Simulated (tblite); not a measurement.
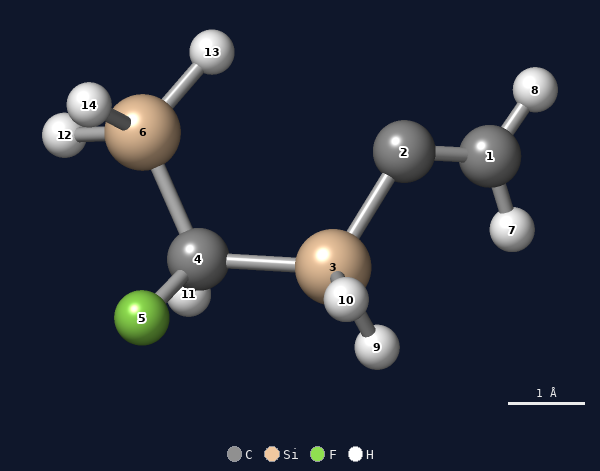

The structure as given in the input (ball-and-stick view, seen at a tilt; atoms are numbered from 1 in the order of the input). Bond lengths as drawn: C–C 1.34 Å, C–F 1.41 Å, C–H 1.08 to 1.13 Å, C–Si 1.84 to 1.85 Å and H–Si 1.45 to 1.49 Å.

**Geometry relaxation of C3H8FSi2 (part 1 of 4)**

- system: C3H8FSi2, multiplicity 2
- method: GFN2-xTB geometry optimisation, gas phase (tblite 0.8.0)

It belongs to a series of runs on one base structure; here: H added to sp C.

### Input
```
{"job": {"kind": "relax", "xc": "GFN2-xTB", "basis": "xTB"}, "charge": 0, "multiplicity": 2}
C      2.519900     1.042900    -0.324700
C      1.291600     1.087300     0.201900
Si     0.674800    -0.334100     1.185500
C     -0.982100    -0.951600     0.652700
F     -1.688300    -1.419200     1.783200
Si    -2.065900     0.248100    -0.227300
H      3.088100     0.144400    -0.152900
H      2.937700     1.867900    -0.906100
H      1.629000    -1.453400     0.970200
H      0.688500    -0.024500     2.623300
H     -0.819300    -1.837600    -0.024000
H     -2.858900    -0.550200    -1.189000
H     -1.365100     1.266300    -0.983000
H     -3.050700     0.913000     0.648200
```

The first line tells a small driver script what to run in tblite; the rest is the geometry in Å.

Command:
```bash
OMP_NUM_THREADS=1 python <driver script> task.json out
```

### What the program printed
```
step      E/eV     max force
  0    -504.22407    2.375
  1    -504.37335    1.891
  2    -504.42820    0.640
  3    -504.46034    0.512
  4    -504.52024    0.466
  5    -504.53749    0.384
  6    -504.55825    0.296
  7    -504.57362    0.352
  8    -504.60104    0.438
  9    -504.63591    0.540
 10    -504.67296    0.445
 11    -504.69640    0.265
 12    -504.70702    0.255
 13    -504.71837    0.329
 14    -504.73590    0.394
 15    -504.75058    0.386
 16    -504.75913    0.256
 17    -504.76541    0.213
 18    -504.77176    0.235
 19    -504.77849    0.320
 20    -504.78523    0.274
 21    -504.79121    0.187
 22    -504.79652    0.197
 23    -504.80137    0.180
 24    -504.80548    0.158
 25    -504.80848    0.136
 26    -504.81095    0.123
 27    -504.81336    0.157
 28    -504.81593    0.160
 29    -504.81836    0.118
 30    -504.82049    0.116
 31    -504.82231    0.107
 32    -504.82386    0.101
 33    -504.82532    0.102
 34    -504.82724    0.125
 35    -504.83000    0.141
 36    -504.83333    0.148
 37    -504.83624    0.132
 38    -504.83830    0.109
 39    -504.83997    0.132
 40    -504.84205    0.138
 41    -504.84484    0.163
 42    -504.84822    0.186
 43    -504.85136    0.134
 44    -504.85381    0.128
 45    -504.85565    0.119
 46    -504.85771    0.134
 47    -504.85967    0.124
 48    -504.86187    0.120
 49    -504.86420    0.138
 50    -504.86643    0.104
 51    -504.86801    0.107
 52    -504.86909    0.098
 53    -504.87014    0.129
 54    -504.87159    0.103
 55    -504.87352    0.104
 56    -504.87501    0.062
 57    -504.87556    0.037
 58    -504.87574    0.042
 59    -504.87594    0.046
 60    -504.87626    0.051
 61    -504.87679    0.069
 62    -504.87749    0.080
 63    -504.87810    0.055
 64    -504.87842    0.046
 65    -504.87858    0.043
 66    -504.87876    0.036
 67    -504.87904    0.052
 68    -504.87944    0.050
 69    -504.87984    0.040
 70    -504.88015    0.043
 71    -504.88040    0.039
 72    -504.88068    0.039
 73    -504.88101    0.049
 74    -504.88130    0.040
 75    -504.88151    0.035
 76    -504.88171    0.041
 77    -504.88199    0.046
 78    -504.88243    0.060
 79    -504.88306    0.068
 80    -504.88373    0.056
 81    -504.88424    0.049
 82    -504.88457    0.038
 83    -504.88476    0.035
 84    -504.88489    0.035
 85    -504.88501    0.023
 86    -504.88514    0.024
 87    -504.88536    0.037
 88    -504.88553    0.038
 89    -504.88576    0.032
 90    -504.88591    0.032
 91    -504.88602    0.024
 92    -504.88610    0.022
 93    -504.88619    0.020
 94    -504.88626    0.018
 95    -504.88632    0.022
 96    -504.88638    0.023
 97    -504.88649    0.023
 98    -504.88663    0.028
 99    -504.88677    0.022
100    -504.88685    0.015
101    -504.88688    0.012
102    -504.88689    0.010
```

### Trajectory as extended XYZ (Å, eV, eV/Å), 57 of the 103 frames kept, from step=0 to step=102
```
14
Properties=species:S:1:pos:R:3:forces:R:3 step=0 energy=-504.22407
C     2.5199    1.0429   -0.3247   -1.8950   0.9390   0.3790
C     1.2916    1.0873    0.2019    2.0540  -0.1620  -0.9200
Si    0.6748   -0.3341    1.1855    1.1220  -0.1980   1.2650
C    -0.9821   -0.9516    0.6527   -0.2330  -1.6360  -0.0900
F    -1.6883   -1.4192    1.7832    0.2050  -0.1380  -0.2960
Si   -2.0659    0.2481   -0.2273   -1.9470   0.9370  -0.9860
H     3.0881    0.1444   -0.1529    0.4780   0.1470  -0.2700
H     2.9377    1.8679   -0.9061    0.0040  -0.4670   0.2340
H     1.6290   -1.4534    0.9702   -0.0990   0.0070   0.0950
H     0.6885   -0.0245    2.6233   -0.1130   0.0510  -0.1510
H    -0.8193   -1.8376   -0.0240   -0.2810   0.4750   0.7110
H    -2.8589   -0.5502   -1.1890    0.0690   0.1060   0.0650
H    -1.3651    1.2663   -0.9830    0.3080   0.1020  -0.0660
H    -3.0507    0.9130    0.6482    0.3290  -0.1650   0.0290
14
Properties=species:S:1:pos:R:3:forces:R:3 step=2 energy=-504.42820
C     2.5063    1.0626   -0.3286   -0.2020  -0.2020   0.1730
C     1.3117    1.0796    0.1948    0.2750  -0.2450  -0.0060
Si    0.7016   -0.3384    1.2143    0.0390  -0.2270   0.1750
C    -0.9883   -0.9816    0.6496   -0.0830   0.6290  -0.0430
F    -1.6841   -1.4254    1.7768   -0.0260  -0.3020  -0.0020
Si   -2.1124    0.2687   -0.2516   -0.2270   0.0190  -0.2430
H     3.0995    0.1546   -0.1624    0.2350   0.4950  -0.3300
H     2.9380    1.8555   -0.9001    0.2200   0.1750  -0.1940
H     1.6276   -1.4546    0.9733    0.1030  -0.1650   0.1120
H     0.6853   -0.0219    2.6225   -0.0760   0.1500   0.3210
H    -0.8270   -1.8307   -0.0073   -0.1430  -0.3650   0.0780
H    -2.8592   -0.5484   -1.1896   -0.2460  -0.1030  -0.2740
H    -1.3561    1.2695   -0.9851    0.1930   0.0610  -0.0440
H    -3.0437    0.9099    0.6513   -0.0600   0.0800   0.2780
14
Properties=species:S:1:pos:R:3:forces:R:3 step=4 energy=-504.52024
C     2.5084    1.0686   -0.3339   -0.2180   0.2070   0.0000
C     1.3215    1.0509    0.2037    0.2820  -0.1500   0.0050
Si    0.7180   -0.3581    1.2447   -0.3390  -0.0800  -0.0370
C    -0.9996   -0.9537    0.6415   -0.0370  -0.1500  -0.0240
F    -1.6828   -1.4528    1.7702   -0.0040   0.0890  -0.1440
Si   -2.1554    0.2830   -0.2846    0.3040  -0.0680   0.1510
H     3.1316    0.1988   -0.1967    0.4340  -0.0850  -0.1470
H     2.9526    1.8582   -0.9091   -0.0430   0.2130  -0.1160
H     1.6366   -1.4716    0.9861    0.0960  -0.2090   0.1610
H     0.6767   -0.0070    2.6507   -0.0440   0.0720   0.1780
H    -0.8451   -1.8502    0.0135   -0.0910   0.2680   0.1100
H    -2.8830   -0.5571   -1.2161   -0.2580  -0.0420  -0.2560
H    -1.3353    1.2753   -0.9894   -0.0470  -0.1030   0.0430
H    -3.0449    0.9152    0.6772   -0.0340   0.0370   0.0760
14
Properties=species:S:1:pos:R:3:forces:R:3 step=5 energy=-504.53749
C     2.5080    1.0731   -0.3362   -0.0030   0.1410  -0.0590
C     1.3265    1.0406    0.2073    0.1880  -0.1250   0.0410
Si    0.7170   -0.3645    1.2522   -0.2720  -0.0470  -0.0300
C    -1.0033   -0.9486    0.6390   -0.0270  -0.2300   0.0240
F    -1.6826   -1.4586    1.7662   -0.0500   0.1490  -0.1010
Si   -2.1623    0.2856   -0.2909    0.2480  -0.1230   0.1690
H     3.1471    0.2097   -0.2084    0.3580  -0.0610  -0.1260
H     2.9557    1.8624   -0.9134   -0.1350   0.2020  -0.0730
H     1.6405   -1.4796    0.9922    0.0320  -0.1560   0.1870
H     0.6737   -0.0018    2.6610   -0.0430   0.0320   0.0670
H    -0.8515   -1.8512    0.0207   -0.0500   0.2860   0.0130
H    -2.8935   -0.5599   -1.2272   -0.1760   0.0590  -0.1450
H    -1.3304    1.2752   -0.9899   -0.0860  -0.1220   0.0490
H    -3.0456    0.9171    0.6852    0.0160  -0.0040  -0.0160
14
Properties=species:S:1:pos:R:3:forces:R:3 step=7 energy=-504.57362
C     2.5145    1.0836   -0.3443    0.3270  -0.0990  -0.0840
C     1.3455    1.0128    0.2176    0.1110  -0.0980   0.0430
Si    0.7046   -0.3796    1.2664    0.1490   0.0220   0.0310
C    -1.0119   -0.9468    0.6377    0.0010  -0.0510   0.1100
F    -1.6882   -1.4621    1.7558   -0.2110   0.1080   0.1210
Si   -2.1661    0.2812   -0.2952   -0.0860  -0.1470   0.0410
H     3.1947    0.2333   -0.2398    0.0980   0.1340  -0.1070
H     2.9516    1.8832   -0.9254   -0.2920   0.1270   0.0380
H     1.6472   -1.5023    1.0168   -0.1630   0.0110   0.2370
H     0.6648    0.0092    2.6821   -0.0610  -0.0550  -0.1720
H    -0.8654   -1.8417    0.0301    0.0560  -0.0060  -0.2700
H    -2.9216   -0.5581   -1.2537    0.0480   0.2700   0.1420
H    -1.3260    1.2677   -0.9882   -0.0940  -0.1210   0.0370
H    -3.0445    0.9193    0.6979    0.1160  -0.0940  -0.1660
14
Properties=species:S:1:pos:R:3:forces:R:3 step=9 energy=-504.63591
C     2.5489    1.0940   -0.3632    0.2190  -0.2620   0.0420
C     1.4020    0.9540    0.2358    0.1960  -0.0570  -0.0840
Si    0.6919   -0.4030    1.2895    0.5320   0.0930   0.0180
C    -1.0256   -0.9523    0.6470    0.0800   0.1910   0.0590
F    -1.7215   -1.4533    1.7497   -0.2340  -0.0800   0.2420
Si   -2.1710    0.2565   -0.2926   -0.3620   0.0800  -0.1940
H     3.2934    0.2822   -0.3053   -0.1290   0.2910  -0.0860
H     2.9107    1.9373   -0.9436   -0.3140  -0.0280   0.1450
H     1.6416   -1.5431    1.0876   -0.3000   0.0940   0.2300
H     0.6423    0.0221    2.7009   -0.0860  -0.0910  -0.2730
H    -0.8830   -1.8211    0.0170    0.1210  -0.3590  -0.2820
H    -2.9677   -0.5262   -1.2862    0.2170   0.2820   0.3480
H    -1.3314    1.2390   -0.9802   -0.0090  -0.0510  -0.0310
H    -3.0313    0.9135    0.7015    0.0700  -0.1030  -0.1370
14
Properties=species:S:1:pos:R:3:forces:R:3 step=11 energy=-504.69640
C     2.5923    1.0961   -0.3811   -0.0390  -0.0650   0.0480
C     1.4720    0.8933    0.2473    0.0710  -0.0460  -0.0720
Si    0.7054   -0.4193    1.3100    0.1520   0.0620  -0.1390
C    -1.0337   -0.9570    0.6578    0.0570   0.1070  -0.1170
F    -1.7652   -1.4457    1.7538    0.0810  -0.0980  -0.0480
Si   -2.1901    0.2377   -0.2976    0.0210   0.1740  -0.0430
H     3.3860    0.3417   -0.3735   -0.0330   0.1640  -0.0650
H     2.8483    1.9867   -0.9505   -0.1700  -0.1220   0.1420
H     1.6181   -1.5797    1.1722   -0.1730  -0.0660   0.1630
H     0.6150    0.0293    2.7024   -0.0680  -0.0110  -0.1200
H    -0.8932   -1.8139   -0.0076    0.0740  -0.2190   0.1290
H    -3.0010   -0.4787   -1.2976    0.0760   0.0260   0.1770
H    -1.3386    1.2069   -0.9743    0.0870   0.0650  -0.1220
H    -3.0160    0.9021    0.6967   -0.1360   0.0300   0.0670
14
Properties=species:S:1:pos:R:3:forces:R:3 step=13 energy=-504.71837
C     2.6090    1.0950   -0.3873   -0.0970   0.0490   0.0060
C     1.5034    0.8632    0.2491   -0.0600  -0.0190  -0.0280
Si    0.7196   -0.4240    1.3128   -0.2400  -0.0380  -0.0870
C    -1.0345   -0.9535    0.6537    0.0350  -0.0990  -0.1080
F    -1.7761   -1.4498    1.7500    0.2250   0.0260  -0.1830
Si   -2.1990    0.2432   -0.3031    0.2410   0.1390   0.1750
H     3.4262    0.3788   -0.4084    0.1060  -0.0140  -0.0360
H     2.8127    2.0000   -0.9451   -0.0690   0.0270   0.0230
H     1.5984   -1.6016    1.2187   -0.0610  -0.1780   0.1200
H     0.5988    0.0329    2.6970   -0.0450   0.0360  -0.0630
H    -0.8941   -1.8244   -0.0061    0.0520   0.0010   0.2100
H    -3.0124   -0.4589   -1.2936   -0.0350  -0.0850   0.0320
H    -1.3341    1.1988   -0.9806    0.0810   0.0980  -0.1250
H    -3.0185    0.8999    0.7008   -0.1330   0.0580   0.0630
14
Properties=species:S:1:pos:R:3:forces:R:3 step=15 energy=-504.75058
C     2.6369    1.0949   -0.3998    0.0010   0.1490  -0.1140
C     1.5597    0.8011    0.2509   -0.1230  -0.0870   0.0020
Si    0.7245   -0.4398    1.3126   -0.3030  -0.2320   0.0600
C    -1.0330   -0.9531    0.6384    0.0400  -0.1930  -0.0230
F    -1.7796   -1.4547    1.7291    0.1930   0.1080  -0.0530
Si   -2.1962    0.2626   -0.2987    0.1520   0.0040   0.1200
H     3.5132    0.4530   -0.4807   -0.0370  -0.0050   0.0320
H     2.7376    2.0313   -0.9344    0.0500   0.0520  -0.0310
H     1.5540   -1.6599    1.3212   -0.0650  -0.1070   0.0510
H     0.5628    0.0441    2.6816   -0.0320   0.1020  -0.0230
H    -0.8912   -1.8452    0.0102    0.0500   0.1140  -0.0170
H    -3.0377   -0.4261   -1.2828    0.0260  -0.0600   0.0700
H    -1.3188    1.1911   -1.0028    0.0330   0.1090  -0.0550
H    -3.0330    0.9002    0.7132    0.0160   0.0460  -0.0200
14
Properties=species:S:1:pos:R:3:forces:R:3 step=16 energy=-504.75913
C     2.6406    1.0958   -0.4030   -0.0440   0.1000  -0.0720
C     1.5680    0.7879    0.2487   -0.1330  -0.1420   0.0220
Si    0.7191   -0.4464    1.3089   -0.1310  -0.2050   0.0810
C    -1.0294   -0.9568    0.6324    0.0290  -0.0920  -0.0090
F    -1.7724   -1.4535    1.7223    0.1010   0.0680   0.0640
Si   -2.1878    0.2705   -0.2926    0.0600  -0.0260   0.0190
H     3.5264    0.4684   -0.4933   -0.0500  -0.0060   0.0390
H     2.7194    2.0365   -0.9295    0.0870   0.1160  -0.0770
H     1.5389   -1.6752    1.3457   -0.0740  -0.0710   0.0310
H     0.5538    0.0477    2.6728   -0.0400   0.1190  -0.0010
H    -0.8860   -1.8511    0.0151    0.0390   0.0520  -0.1480
H    -3.0386   -0.4205   -1.2728    0.0650  -0.0320   0.0960
H    -1.3137    1.1943   -1.0118    0.0060   0.0850  -0.0060
H    -3.0391    0.9019    0.7151    0.0840   0.0360  -0.0390
14
Properties=species:S:1:pos:R:3:forces:R:3 step=18 energy=-504.77176
C     2.6343    1.1003   -0.4064   -0.1690  -0.0250   0.0550
C     1.5628    0.7739    0.2440   -0.0290  -0.1310  -0.0350
Si    0.7060   -0.4612    1.3054    0.2230   0.0160   0.0730
C    -1.0222   -0.9659    0.6248   -0.0190   0.0820  -0.0160
F    -1.7552   -1.4477    1.7210   -0.0400  -0.0550   0.1470
Si   -2.1701    0.2782   -0.2830   -0.0480   0.0040  -0.1130
H     3.5233    0.4754   -0.4940   -0.0630   0.0210   0.0260
H     2.7110    2.0437   -0.9276    0.0650   0.1090  -0.0650
H     1.5194   -1.6908    1.3639   -0.0480  -0.0920   0.0310
H     0.5450    0.0573    2.6605   -0.0560   0.1080   0.0080
H    -0.8756   -1.8553    0.0099   -0.0210  -0.0670  -0.2220
H    -3.0293   -0.4209   -1.2520    0.0770  -0.0230   0.0780
H    -1.3092    1.2056   -1.0215   -0.0250   0.0260   0.0640
H    -3.0408    0.9068    0.7128    0.1530   0.0270  -0.0300
14
Properties=species:S:1:pos:R:3:forces:R:3 step=20 energy=-504.78523
C     2.6187    1.1072   -0.4098   -0.0640  -0.0390   0.0320
C     1.5541    0.7496    0.2368    0.0640   0.0050  -0.1000
Si    0.7045   -0.4787    1.3112    0.2340   0.1430   0.0010
C    -1.0170   -0.9737    0.6163    0.0200   0.0810   0.0210
F    -1.7384   -1.4448    1.7283   -0.0600  -0.1120  -0.0150
Si   -2.1560    0.2858   -0.2812    0.0080   0.0070  -0.0560
H     3.5147    0.4856   -0.4929   -0.1100   0.0690   0.0160
H     2.7093    2.0568   -0.9302   -0.0540  -0.0670   0.0560
H     1.4979   -1.7151    1.3841    0.0040  -0.1280   0.0590
H     0.5320    0.0770    2.6509   -0.0410   0.0690   0.0000
H    -0.8686   -1.8595   -0.0103   -0.1120  -0.0010  -0.0670
H    -3.0164   -0.4251   -1.2285   -0.0050  -0.0690  -0.0460
H    -1.3061    1.2199   -1.0259   -0.0280  -0.0090   0.0820
H    -3.0294    0.9145    0.7089    0.1440   0.0520   0.0160
14
Properties=species:S:1:pos:R:3:forces:R:3 step=22 energy=-504.79652
C     2.6149    1.1130   -0.4174    0.0760   0.0370  -0.0540
C     1.5682    0.7119    0.2274   -0.0030   0.0550  -0.0350
Si    0.7195   -0.4917    1.3215   -0.0420  -0.0290  -0.0340
C    -1.0123   -0.9760    0.6096    0.0920  -0.0200   0.0590
F    -1.7335   -1.4511    1.7276    0.0130  -0.0570  -0.1730
Si   -2.1491    0.2932   -0.2847    0.0700  -0.0910   0.0660
H     3.5275    0.5206   -0.5132   -0.0620   0.0190   0.0140
H     2.6858    2.0720   -0.9275   -0.1090  -0.1100   0.0760
H     1.4719   -1.7570    1.4315   -0.0150  -0.0050   0.0600
H     0.5097    0.1013    2.6430    0.0150   0.0380  -0.0440
H    -0.8734   -1.8636   -0.0278   -0.1100   0.1440   0.0780
H    -3.0170   -0.4234   -1.2157   -0.0380  -0.0790  -0.1020
H    -1.3021    1.2265   -1.0271    0.0040   0.0150   0.0420
H    -3.0108    0.9237    0.7105    0.1070   0.0820   0.0470
```

Run time: the GFN2-xTB geometry optimisation behind this (14 atoms in its input) needed 0.5 s of wall time on one thread of Intel Xeon 6975P-C, with a peak memory of 0.18 GiB. The host was shared, so the time is rough.
